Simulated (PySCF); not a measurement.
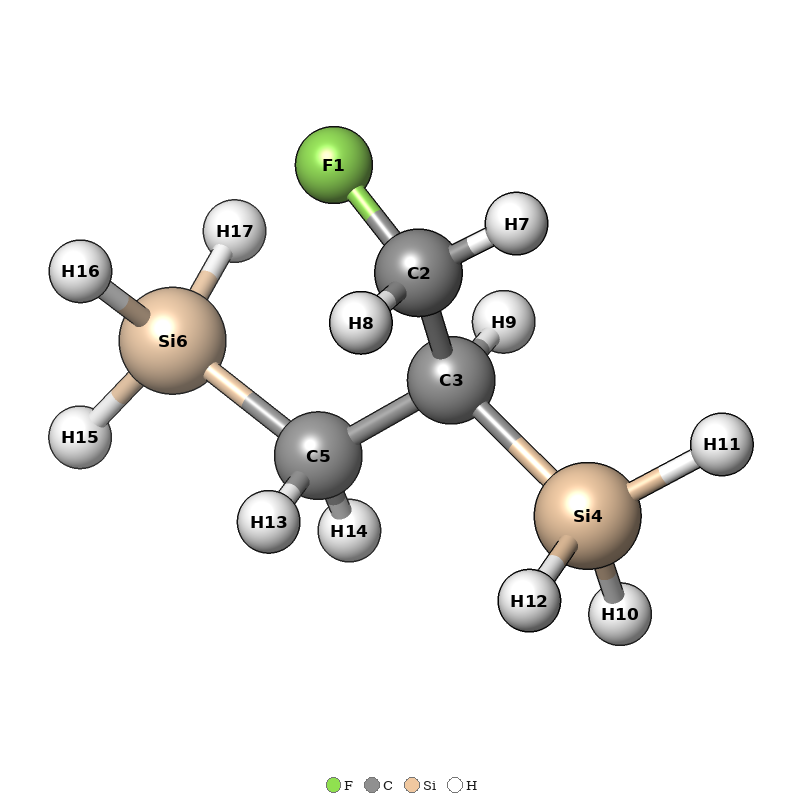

The computed structure is the end point of a PBE0-D3(BJ)/def2-SVP optimisation. No frequency run is at hand to confirm it as a minimum. Method: delta-SCF UKS SCAN, pcX-2 on the ionised atom, pcseg-1 elsewhere, spin-free X2C (PySCF 2.14.0).

Give the core-electron binding energies (to vacuum; p and d levels without spin–orbit splitting) of F1 1s, C2 1s, C3 1s, Si4 1s, Si4 2p, C5 1s, Si6 1s, Si6 2p.

| atom | level | binding energy (eV) |
| --- | --- | --- |
| F1 | 1s | 692.2 |
| C2 | 1s | 293.1 |
| C3 | 1s | 290.6 |
| Si4 | 1s | 1846.6 |
| Si4 | 2p | 107.0 |
| C5 | 1s | 290.4 |
| Si6 | 1s | 1846.1 |
| Si6 | 2p | 106.6 |

Run time: the PySCF run behind this (17 atoms in its input) needed 97 s (wall time) on one thread (processor not recorded).
